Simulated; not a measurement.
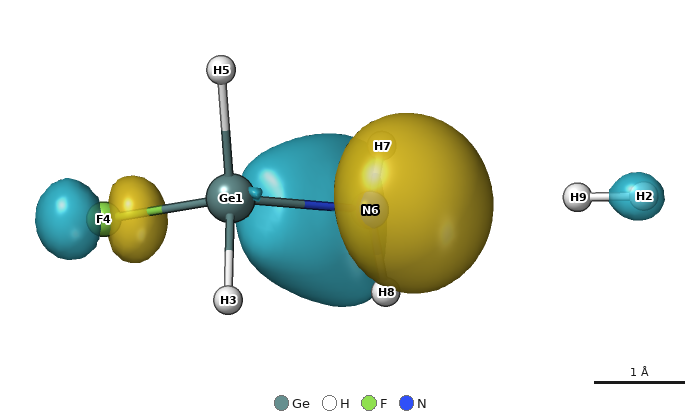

The picture shows: FGeH$_{4}$N···H$_{2}$. The HOMO at ±0.15 Å⁻³ᐟ² (yellow and cyan are the two phases), seen from one side.

Computed with RKS PBE-D4/def2-SVP.

Input

```
crystal:
  periodic: [false, false, false]
  atoms:
    - { symbol: Ge, position_ang: [-0.518948, -0.118343, -0.367198] }
    - { symbol: H, position_ang: [0.044506, 0.45073, 2.273139] }
    - { symbol: H, position_ang: [0.854583, -0.251618, 0.319382] }
    - { symbol: F, position_ang: [-0.541329, 1.518375, -1.049161] }
    - { symbol: H, position_ang: [-0.747452, -1.104565, -1.543574] }
    - { symbol: "N", position_ang: [-1.974821, -0.355334, 0.803821] }
    - { symbol: H, position_ang: [-2.829104, -0.532702, 0.255415] }
    - { symbol: H, position_ang: [-2.152172, 0.471709, 1.383804] }
    - { symbol: H, position_ang: [-0.517061, 0.054447, 2.488471] }
basis:
  gaussian: { orbitals: def2-SVP }
hamiltonian:
  xc: pbe
  dispersion: d4
relax:
  f_tol: 0.03
  max_steps: 50
output:
  orbitals: {}
```

Run with:

```sh
dft run input.yaml --threads 2 --pin off --max-ram 3072MiB --backend cpu --events-out ev --progress --plain --runs-dir out
```

The fields are those of the run's last geometry, not of the input's.

Q: What is the character of this orbital?

A: By Hirshfeld shares it lies mainly on N6 (about 70 %), Ge1 (about 10 %) and F4 (about 5 %); largely a lone pair of N6. Its energy is −6.43 eV.

Cost: the PBE-D4/def2-SVP relaxation behind this (9 atoms in its input) took 37 s of wall time on 2 threads of Arm Neoverse V1, with a peak memory of 0.12 GiB. The host was shared, so the time is rough. The program was a development build.
